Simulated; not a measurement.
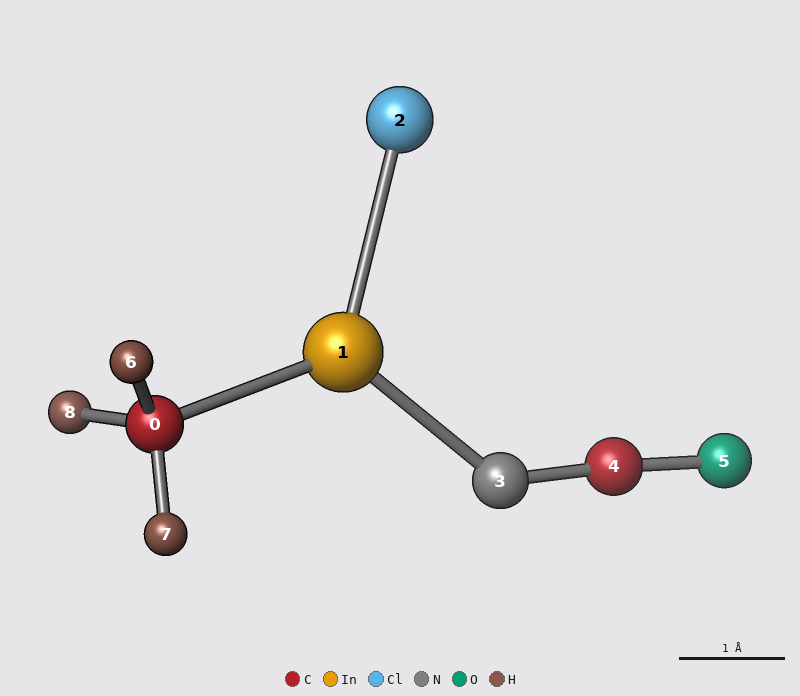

The structure as it stands in the input. Atoms are numbered from 0, in the order of the input.

The calculation was set up as follows.

```yaml
crystal:
  periodic: [false, false, false]
  atoms:
    - {symbol: C, position_ang: [-0.417306, -1.581370, 1.183782]}
    - {symbol: In, position_ang: [0.459563, -0.091664, -0.041265]}
    - {symbol: Cl, position_ang: [2.708929, 0.040716, -0.616803]}
    - {symbol: N, position_ang: [-0.583598, 1.436324, -0.875732]}
    - {symbol: C, position_ang: [-0.330423, 2.380846, -1.578903]}
    - {symbol: O, position_ang: [-0.157520, 3.314586, -2.257607]}
    - {symbol: H, position_ang: [-0.069680, -2.561928, 0.861227]}
    - {symbol: H, position_ang: [-1.501727, -1.521300, 1.109312]}
    - {symbol: H, position_ang: [-0.108247, -1.416209, 2.215998]}
basis:
  gaussian: {orbitals: def2-SVP}
hamiltonian: {xc: {name: PBE}, dispersion: d3bjatm}
md: {timestep: 1 fs, n_steps: 30, ensemble: nvt_nose_hoover, temperature: 1000, initial_velocities: maxwell_boltzmann, seed: 879}
```

It was started with:

```sh
dft run in.yaml --threads 4 --pin off --events-out ev --progress --plain --max-ram 10444MiB
```

What the program printed (its end):

```
mean field -23338.07545447 eV, -857.6584538361 hartree, gradient 2.1e-5 eV, S^2 0.000000; 1 other end points of the search recorded, 0 dependent functions left out
the calculation of the forces begins
reference -23338.07549930 eV, -857.6584554834 hartree; 34, 34 occupied and 81, 81 virtual orbitals, 1316 factors
md step    30: t =    30.00 fs  T =   460.0 K  F+E_penalty+E_count = -23338.26641594 eV  E_kin = 0.416205 eV  conserved = -23337.86870090 eV  (31 SCF iters, 3 dispersion substeps)
Total energy: -23338.26646077 eV, -857.6654731879 hartree
Atom 0 at    -0.686719    -1.587708     1.193814 Å, force     0.238954    -0.578894     1.668533 eV/Å
Atom 1 at     0.462289    -0.145048    -0.011055 Å, force     0.713068    -0.132521     0.339910 eV/Å
Atom 2 at     2.792303     0.134927    -0.681638 Å, force    -0.690098    -0.284045     0.274659 eV/Å
Atom 3 at    -0.424942     1.527612    -0.804607 Å, force    -0.008696    -0.089267     0.015582 eV/Å
Atom 4 at    -0.260288     2.424241    -1.610417 Å, force    -0.747996     3.061890    -2.258787 eV/Å
Atom 5 at    -0.298847     3.381405    -2.382298 Å, force     0.457209    -2.813912     2.161998 eV/Å
Atom 6 at    -0.464030    -2.610361     0.682163 Å, force    -1.093107     1.392582     0.474591 eV/Å
Atom 7 at    -1.773256    -1.123933     1.278375 Å, force     1.757632    -1.332228    -0.466804 eV/Å
Atom 8 at    -0.271985    -1.768230     2.311751 Å, force    -0.626966     0.776396    -2.209682 eV/Å
Dipole moment:    -0.382220    -0.901644     0.647828 e Å
```

The calculation finished and met its thresholds.

Timing: the calculation behind this (9 atoms in its input) took 30 s of wall time on 4 threads of Intel Xeon Platinum 8488C. The host was shared, and the program was a development build.
